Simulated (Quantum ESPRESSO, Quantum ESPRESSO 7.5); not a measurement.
# F-CC-F chair, 1 layer: a series in the field along the normal

Aim: how the results for F-CC-F chair, 1 layer change with the field along the normal.

Program: Quantum ESPRESSO 7.5. Level of theory: plane-wave DFT, PBE, GBRV ultrasoft pseudopotentials (geometry by pw.x at PBE-D3(BJ), GBRV ultrasoft). Results are calculated unless marked as measured.

## 1. The starting structure

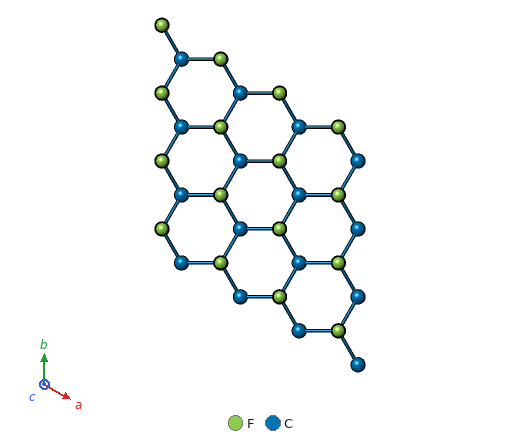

Start, viewed from above; fluorine green, carbon blue. 4×4×1 cells are drawn.

The cell holds 4 atoms: 2 F and 2 C. Its edges and angles: a = 2.508 Å, b = 2.508 Å, c = 20.167 Å, α = 90.0°, β = 90.0°, γ = 120.0°. Vacuum lies along c.

Set-up: Cell and atoms are relaxed without a field with a D3(BJ) correction and then held. Sawtooth field with dipole correction, 17 Å of vacuum in the starting cell, Fermi-Dirac smearing of 0.002 Ry; bands along a path at each field.

Members -0.05, 0.1, -0.1, 0.2, -0.2, 0.3 and -0.3 took the same steps and show in the table alone.

This sheet is a model structure: its symmetry is held, and its stability is not tested here.

## 2. Relaxing cell and ions of the reference

What the set-up leaves free in this member is relaxed.

Input file ref.relax.in:

```
&control
  prefix = 'ref.relax'
  outdir = './out'
  pseudo_dir = './pseudo'
  nstep = 80
  forc_conv_thr = 0.0004
  calculation = 'vc-relax'
  etot_conv_thr = 1e-06
/
&system
  ibrav = 0
  nat = 4
  ntyp = 2
  ecutwfc = 50
  ecutrho = 250
  vdw_corr = 'grimme-d3'
  dftd3_version = 4
  occupations = 'smearing'
  smearing = 'fd'
  degauss = 0.004
/
&electrons
  conv_thr = 1e-09
  mixing_beta = 0.4
  electron_maxstep = 120
  mixing_mode = 'plain'
/
&ions
/
&cell
  cell_dofree = '2Dxy'
  press_conv_thr = 0.3
/
ATOMIC_SPECIES
  F   18.9984  f_pbe_v1.4.uspp.F.UPF
  C   12.0110  c_pbe_v1.2.uspp.F.UPF
CELL_PARAMETERS angstrom
  2.50800000000000 0.00000000000000 0.00000000000000
  -1.25400000000000 2.17199171269137 0.00000000000000
  0.00000000000000 0.00000000000000 20.16666666666667
ATOMIC_POSITIONS crystal
  F   0.666666666700 0.333333333300 0.421487603306
  C   0.666666666700 0.333333333300 0.487438016529
  C   0.333333333300 0.666666666700 0.512561983471
  F   0.333333333300 0.666666666700 0.578512396694
K_POINTS automatic
  12 12 1 0 0 0
```

Started as:

```console
$ OMP_NUM_THREADS=1 mpirun -n 4 pw.x -nk 4 -in ref.relax.in > ref.relax.out
```

Log:

```text
Program PWSCF v.7.5 starts
[citation notice left out]

     Parallel version (MPI & OpenMP), running on       4 processor cores
     Number of MPI processes:                 4
     Threads/MPI process:                     1

     MPI processes distributed on     1 nodes
[...]
Current dimensions of program PWSCF are:
     Max number of different atomic species (ntypx) = 10
     Max number of k-points (npk) =  40000
     Max angular momentum in pseudopotentials (lmaxx) =  4
     Message from routine setup:
     using ibrav=0 with symmetry is DISCOURAGED, use correct ibrav instead

     K-points division:     npool     =       4
     Subspace diagonalization in iterative solution of the eigenvalue problem:
     a serial algorithm will be used

     G-vector sticks info
     --------------------
     sticks:   dense  smooth     PW     G-vecs:    dense   smooth      PW
     Sum         379     313     97                49325    35511    6181

     Using Slab Decomposition

     bravais-lattice index     =            0
     lattice parameter (alat)  =       4.7394  a.u.
     unit-cell volume          =     741.3383 (a.u.)^3
     number of atoms/cell      =            4
     number of atomic types    =            2
     number of electrons       =        22.00
     number of Kohn-Sham states=           15
     kinetic-energy cutoff     =      50.0000  Ry
     charge density cutoff     =     250.0000  Ry
     scf convergence threshold =      1.0E-09
     mixing beta               =       0.4000
     number of iterations used =            8  plain     mixing
     energy convergence thresh.=      1.0E-06
     force convergence thresh. =      4.0E-04
     press convergence thresh. =      3.0E-01
     Exchange-correlation= SLA  PW   PBE  PBE
                           (   1   4   3   4   0   0   0)
     nstep                     =           80

     celldm(1)=   4.739433  celldm(2)=   0.000000  celldm(3)=   0.000000
     celldm(4)=   0.000000  celldm(5)=   0.000000  celldm(6)=   0.000000

     crystal axes: (cart. coord. in units of alat)
               a(1) = (   1.000000   0.000000   0.000000 )
               a(2) = (  -0.500000   0.866025   0.000000 )
               a(3) = (   0.000000   0.000000   8.040936 )

     reciprocal axes: (cart. coord. in units 2 pi/alat)
               b(1) = (  1.000000  0.577350 -0.000000 )
               b(2) = (  0.000000  1.154701  0.000000 )
               b(3) = (  0.000000 -0.000000  0.124364 )

     PseudoPot. # 1 for F  read from file:
     ./pseudo/f_pbe_v1.4.uspp.F.UPF
     Pseudo is Ultrasoft, Zval =  7.0
     Generated by new atomic code, or converted to UPF format
     Using radial grid of  799 points,  4 beta functions with:
                l(1) =   0
                l(2) =   0
                l(3) =   1
                l(4) =   1
     Q(r) pseudized with  8 coefficients,  rinner =    0.950   0.950   0.950

     PseudoPot. # 2 for C  read from file:
     ./pseudo/c_pbe_v1.2.uspp.F.UPF
     Pseudo is Ultrasoft + core correction, Zval =  4.0
     Generated by new atomic code, or converted to UPF format
     Using radial grid of  721 points,  4 beta functions with:
                l(1) =   0
                l(2) =   0
                l(3) =   1
                l(4) =   1
     Q(r) pseudized with  8 coefficients,  rinner =    1.100   1.100   1.100

     atomic species   valence    mass     pseudopotential
     F                 7.00    18.99840     F ( 1.00)
     C                 4.00    12.01100     C ( 1.00)

     12 Sym. Ops., with inversion, found

   Cartesian axes

     site n.     atom                  positions (alat units)
         1        F      tau(   1) = (   0.5000000   0.2886751   3.3891547  )
         2        C      tau(   2) = (   0.5000000   0.2886751   3.9194577  )
         3        C      tau(   3) = (  -0.0000000   0.5773503   4.1214779  )
         4        F      tau(   4) = (  -0.0000000   0.5773503   4.6517810  )

     --------------------------------------------
     DFT-D3 Dispersion Correction (3-body terms):
     --------------------------------------------
       Reference C6 values for interpolation:

         atom   Coordination number   C6
         C          0.000            98.23
         C          0.987            86.49
         C          1.998            58.72
         C          2.999            51.56
         C          3.984            36.41
         F          0.000            19.38
         F          0.998            14.27

       Values used:

         atom   Coordination number  R0_AB[au]  C6      C8
         F          1.168            2.173     14.29    244.52
         C          4.356            2.750     36.43   1053.56
         C          4.356            2.750     36.43   1053.56
         F          1.168            2.173     14.29    244.52

         Molecular C6 ( Ry / a.u.^6 ) =       378.09

     number of k points=    19  Fermi-Dirac smearing, width (Ry)=  0.0040
                       cart. coord. in units 2pi/alat
        k(    1) = (   0.0000000   0.0000000   0.0000000), wk =   0.0138889
        k(    2) = (   0.0000000   0.0962250   0.0000000), wk =   0.0833333
        k(    3) = (   0.0000000   0.1924501   0.0000000), wk =   0.0833333
        k(    4) = (   0.0000000   0.2886751   0.0000000), wk =   0.0833333
        k(    5) = (   0.0000000   0.3849002   0.0000000), wk =   0.0833333
        k(    6) = (   0.0000000   0.4811252   0.0000000), wk =   0.0833333
        k(    7) = (   0.0000000  -0.5773503   0.0000000), wk =   0.0416667
        k(    8) = (   0.0833333   0.1443376   0.0000000), wk =   0.0833333
        k(    9) = (   0.0833333   0.2405626   0.0000000), wk =   0.1666667
        k(   10) = (   0.0833333   0.3367877   0.0000000), wk =   0.1666667
[...]
k(   19) = (   0.3333333   0.5773503   0.0000000), wk =   0.0277778

     Dense  grid:    49325 G-vectors     FFT dimensions: (  24,  24, 192)

     Smooth grid:    35511 G-vectors     FFT dimensions: (  24,  24, 180)

     Estimated max dynamical RAM per process >      48.88 MB

     Estimated total dynamical RAM >     159.41 MB

     Initial potential from superposition of free atoms

     starting charge      21.9999, renormalised to      22.0000

     negative rho (up, down):  2.361E-04 0.000E+00
     Starting wfcs are   16 randomized atomic wfcs

     total cpu time spent up to now is        2.1 secs

     per-process dynamical memory:    44.0 Mb

     Self-consistent Calculation

     iteration #  1     ecut=    50.00 Ry     beta= 0.40
     Davidson diagonalization with overlap
[...]
hartree contribution      =     584.85564444 Ry
     xc contribution           =     -25.91836843 Ry
     ewald contribution        =     479.44835304 Ry
     DFT-D3 Dispersion         =      -0.02199060 Ry

     convergence has been achieved in   7 iterations

     negative rho (up, down):  8.545E-05 0.000E+00

     Forces acting on atoms (cartesian axes, Ry/au):

     atom    1 type  1   force =    -0.00000000    0.00000000    0.01135178
     atom    2 type  2   force =    -0.00000000   -0.00000000   -0.01423184
     atom    3 type  2   force =     0.00000000    0.00000000    0.01423184
     atom    4 type  1   force =     0.00000000    0.00000000   -0.01135178

     Total force =     0.025745     Total SCF correction =     0.000168

     Computing stress (Cartesian axis) and pressure

     negative rho (up, down):  8.545E-05 0.000E+00
          total   stress  (Ry/bohr**3)                   (kbar)     P=       13.34
   0.00017390   0.00000000   0.00000000           25.58        0.00        0.00
   0.00000000   0.00017390   0.00000000            0.00       25.58        0.00
  -0.00000000  -0.00000000  -0.00007567           -0.00       -0.00      -11.13

     Energy error            =      5.2E-03 Ry
     Gradient error          =      1.4E-02 Ry/Bohr
     Cell gradient error     =      2.6E+01 kbar

     number of scf cycles    =   3
     number of bfgs steps    =   2

     enthalpy           old  =    -120.1449592883 Ry
     enthalpy           new  =    -120.1501789043 Ry

     CASE: enthalpy          _new < enthalpy          _old

     new trust radius        =       0.0540270888 bohr
     new conv_thr            =       0.0000000004 Ry

     new unit-cell volume =    782.86402 a.u.^3 (   116.00848 Ang^3 )
     density =      0.88773 g/cm^3

CELL_PARAMETERS (angstrom)
   2.577285266   0.000000000   0.000000000
  -1.288642633   2.231994513   0.000000000
   0.000000000   0.000000000  20.166666667

ATOMIC_POSITIONS (crystal)
F                0.6666666667        0.3333333333        0.4191410263
C                0.6666666667        0.3333333333        0.4876120152
C                0.3333333333        0.6666666667        0.5123879848
F                0.3333333333        0.6666666667        0.5808589737

[...]
NEW-OLD atomic charge density approx. for the potential
     New effective cutoffs (rho, wfc):  249.06   49.86

     negative rho (up, down):  1.138E-04 0.000E+00

     total cpu time spent up to now is       15.1 secs

     per-process dynamical memory:    49.0 Mb

[...]
!    total energy              =    -120.15211473 Ry
[...]
Total force =     0.015295     Total SCF correction =     0.000098
[...]
number of bfgs steps    =   3
[...]
new trust radius        =       0.0324549336 bohr
[...]
!    total energy              =    -120.15262691 Ry
[...]
Total force =     0.011170     Total SCF correction =     0.000062
[...]
number of bfgs steps    =   4
[...]
new trust radius        =       0.0131061014 bohr
[...]
!    total energy              =    -120.15272787 Ry
[...]
Total force =     0.002535     Total SCF correction =     0.000034
[...]
number of bfgs steps    =   5
[...]
new trust radius        =       0.0013848807 bohr
[...]
!    total energy              =    -120.15273150 Ry
[...]
Total force =     0.000310     Total SCF correction =     0.000008
[...]
number of bfgs steps    =   6
[...]
new trust radius        =       0.0004513662 bohr
[...]
!    total energy              =    -120.15273162 Ry
[...]
Total force =     0.000009     Total SCF correction =     0.000001
[...]
Self-consistent Calculation

     iteration #  1     ecut=    50.00 Ry     beta= 0.40
     Davidson diagonalization with overlap
     c_bands:  1 eigenvalues not converged
     c_bands:  1 eigenvalues not converged
     c_bands:  2 eigenvalues not converged
     c_bands:  1 eigenvalues not converged
     ethr =  1.00E-06,  avg # of iterations = 17.1

     negative rho (up, down):  1.561E-04 0.000E+00

     total cpu time spent up to now is       33.8 secs

     total energy              =    -120.14132636 Ry
     estimated scf accuracy    <       0.20364728 Ry

[...]
iteration # 11     ecut=    50.00 Ry     beta= 0.40
[...]
negative rho (up, down):  9.605E-05 0.000E+00

[...]
End of self-consistent calculation

          k = 0.0000 0.0000 0.0000 (  4813 PWs)   bands (ev):

   -29.7311 -29.2283 -20.5505 -13.1503 -10.1566  -8.3935  -8.3935  -7.2128
    -7.2128  -4.2499  -4.2499  -1.1149   3.1460   3.1460   3.2061

          k =-0.0000 0.0929 0.0000 (  4823 PWs)   bands (ev):

   -29.6696 -29.1842 -20.4433 -13.0924 -10.2078  -8.8644  -8.5467  -7.3369
    -7.2384  -4.7011  -4.4117  -0.7515   3.1848   3.4287   3.6064

          k =-0.0000 0.1858 0.0000 (  4797 PWs)   bands (ev):

   -29.4972 -29.0623 -20.1224 -12.9399 -10.4470  -9.9630  -8.9429  -7.6656
    -7.3170  -5.6532  -4.7664  -0.0701   3.3072   4.0150   4.3403

          k =-0.0000 0.2787 0.0000 (  4778 PWs)   bands (ev):

   -29.2492 -28.8928 -19.5898 -12.8269 -11.6025 -10.4817  -9.4401  -8.0655
    -7.4348  -6.6654  -5.1264   0.5065   3.5362   4.9398   5.3507

          k =-0.0000 0.3716 0.0000 (  4744 PWs)   bands (ev):

   -28.9827 -28.7225 -18.8480 -13.6756 -12.1258 -10.7762  -9.8950  -8.4164
    -7.5574  -7.5132  -5.4062   0.8776   3.8581   5.5609   6.6625

          k =-0.0000 0.4645 0.0000 (  4724 PWs)   bands (ev):

   -28.7676 -28.6043 -17.9129 -15.1421 -11.9876 -11.0125 -10.2052  -8.6606
    -8.0613  -7.6483  -5.5799   1.0991   4.1718   5.0331   8.2345

[...]
the Fermi energy is    -2.6294 ev

!    total energy              =    -120.15279732 Ry
     estimated scf accuracy    <          1.4E-12 Ry
     smearing contrib. (-TS)   =      -0.00000000 Ry
     internal energy E=F+TS    =    -120.15279732 Ry

     The total energy is F=E-TS. E is the sum of the following terms:
     one-electron contribution =   -1124.19650739 Ry
     hartree contribution      =     567.60952752 Ry
     xc contribution           =     -25.86929447 Ry
     ewald contribution        =     462.32475677 Ry
     DFT-D3 Dispersion         =      -0.02127975 Ry

     convergence has been achieved in  11 iterations

     negative rho (up, down):  9.605E-05 0.000E+00

     Forces acting on atoms (cartesian axes, Ry/au):

     atom    1 type  1   force =    -0.00000000   -0.00000000    0.00001411
     atom    2 type  2   force =     0.00000000    0.00000000   -0.00002625
     atom    3 type  2   force =    -0.00000000    0.00000000    0.00002625
     atom    4 type  1   force =    -0.00000000    0.00000000   -0.00001411

     Total force =     0.000042     Total SCF correction =     0.000001

     Computing stress (Cartesian axis) and pressure

     negative rho (up, down):  9.605E-05 0.000E+00
          total   stress  (Ry/bohr**3)                   (kbar)     P=       -0.01
   0.00000055  -0.00000000   0.00000000            0.08       -0.00        0.00
  -0.00000000   0.00000055   0.00000000           -0.00        0.08        0.00
   0.00000000   0.00000000  -0.00000123            0.00        0.00       -0.18

[...]
=------------------------------------------------------------------------------=
   JOB DONE.
=------------------------------------------------------------------------------=
```

Elapsed: 39 s, on 4 MPI ranks of Intel Xeon Platinum 8488C (Sapphire Rapids), shared host; peak memory 0.4 GiB.

Step by step:

| step | energy less that of the first step (eV) | largest force (eV/Å) | volume (Å³) |
| --- | --- | --- | --- |
| 1 | 0.0000 | 2.0872 | 109.85 |
| 2 | -0.1177 | 1.5712 | 111.94 |
| 3 | -0.1887 | 0.3659 | 113.78 |
| 4 | -0.2151 | 0.2371 | 116.01 |
| 5 | -0.2220 | 0.1913 | 117.36 |
| 6 | -0.2234 | 0.0429 | 117.91 |
| 7 | -0.2234 | 0.0050 | 117.90 |
| 8 | -0.2234 | 0.0001 | 117.88 |
| 9 | -0.2243 | 0.0007 | 117.88 |

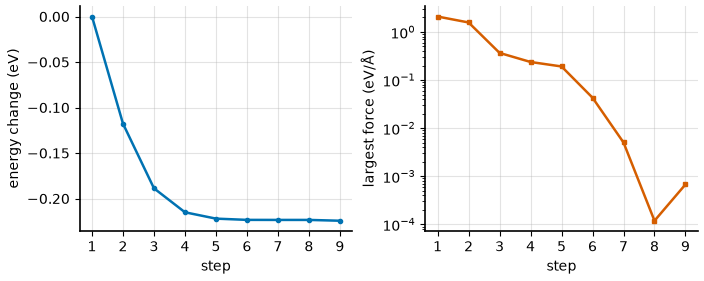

Energy and largest force along the relaxation.

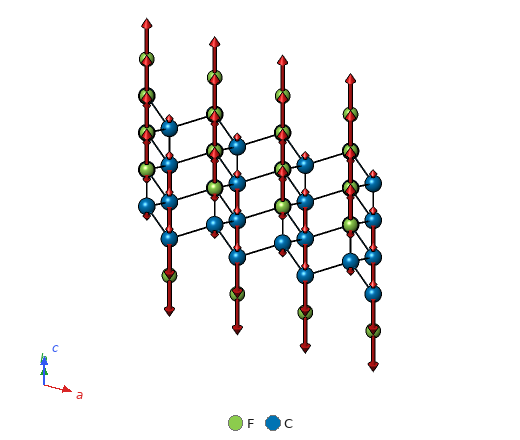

Displacements in the relaxation, exaggerated, measured against the changing cell; the longest in the cell stands for 0.04 Å. 4×4×1 cells are drawn.

| cell as run | before | after | change |
| --- | --- | --- | --- |
| a (Å) | 2.508 | 2.598 | +3.6 % |
| b (Å) | 2.508 | 2.598 | +3.6 % |

The atoms that moved most (Å, along periodic axes as changes of fractional coordinates times the final cell, across vacuum about the mean position):

| atom | dx | dy | dz | length |
| --- | --- | --- | --- | --- |
| F1 | 0.000 | 0.000 | -0.040 | 0.040 |
| F4 | 0.000 | 0.000 | 0.040 | 0.040 |
| C2 | 0.000 | 0.000 | 0.009 | 0.009 |
| C3 | 0.000 | 0.000 | -0.009 | 0.009 |

 The last row is no step: it is a fresh SCF in the final cell with a new plane-wave basis, -1 meV from the row before.

Numbers from this step:

* free energy: -1634.7621 eV
* Fermi energy: -2.629 eV

(Part 1 of 4 ends here.)

[Logs are printed without paths, hosts, clocks, repeated set-up lines and the standing remarks that a program may print on its own settings, such as how far it seeks lower states.]

[Hosts, paths, dates, database ids (printed as entryN), source tags and the programs' standing remarks are cut or masked in the printed files.]

[Maps of the electrostatic potential energy from the unnamed code leave out the sawtooth potential of an applied field or a dipole correction, so their vacuum need not be flat; planar profiles and work functions include it.]
